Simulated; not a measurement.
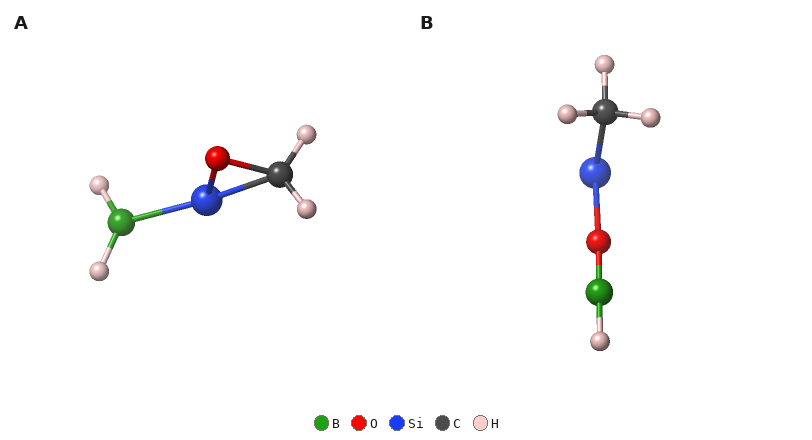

2 stationary structures of one formula. The species has charge +1 and is a spin singlet. Geometries: PBE-D4/def2-SVP. Electronic energies: PBE-D4/def2-SVP, without zero-point energy. No frequency run is at hand to confirm each as a minimum. Each is one conformer, not always the lowest.

> Which structure is the most stable?

B is lowest (Cs); A lies 3.273 eV above it (Cs).

Timing: of two timed runs behind this (inputs of 8 atoms), the shorter needed 16 s of wall time and the longer 21 s, on 2 threads of Arm Neoverse V2. The hosts were shared with other jobs. The program was a development build.
